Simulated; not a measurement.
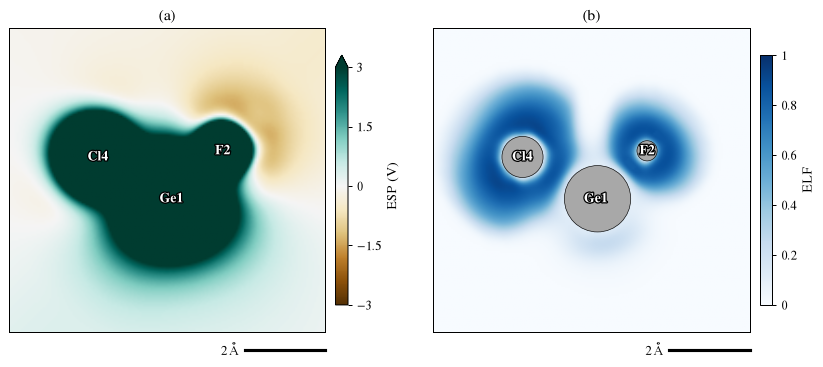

*Cl2FGeH. (a) electrostatic potential; (b) electron localisation function on the plane of atoms F2, Ge1 and Cl4. Grey discs cover the atomic cores in the ELF map.*

All numbers below come from RHF/def2-SVP.

Input

```
crystal:
  periodic: [false, false, false]
  atoms:
    - { symbol: Ge, position_ang: [0.209519, 0.0, 0.030711] }
    - { symbol: F, position_ang: [0.507116, 0.0, 1.689223] }
    - { symbol: H, position_ang: [1.712823, 0.0, -0.13387] }
    - { symbol: Cl, position_ang: [-0.872329, 1.727061, -0.550582] }
    - { symbol: Cl, position_ang: [-0.872329, -1.727061, -0.550582] }
basis:
  gaussian: { orbitals: def2-SVP }
hamiltonian:
  xc: hf
relax:
  f_tol: 0.03
  max_steps: 50
output:
  orbitals: {}
```

Launched as:

```sh
dft run input.yaml --threads 1 --pin off --max-ram 2048MiB --backend cpu --events-out ev --progress --plain --runs-dir out
```

The fields are those of the run's last geometry, not of the input's.

Q: What does the map show?

A: The plane passes through Ge, F and Cl nuclei.
Ge–F (1.71 Å): the ELF peaks at about 0.80 in the valence shell of F, 0.6 Å from its nucleus, and is about 0.20 at the midpoint.
Ge–Cl (2.13 Å): the ELF peaks at about 0.85 in the valence shell of Cl, 0.9 Å from its nucleus, and is about 0.70 at the midpoint.
The ELF also peaks beside Cl4 and F2, away from the bonds: lone-pair regions.
Outside the dense part of the molecule the potential is most negative (−1.4 V) near F2.

Run time: the run behind this (5 atoms in its input) took 18 s of wall time on one thread of Arm Neoverse N1, with a peak memory of 0.18 GiB. The host was shared, so the time is rough. The program was a development build.
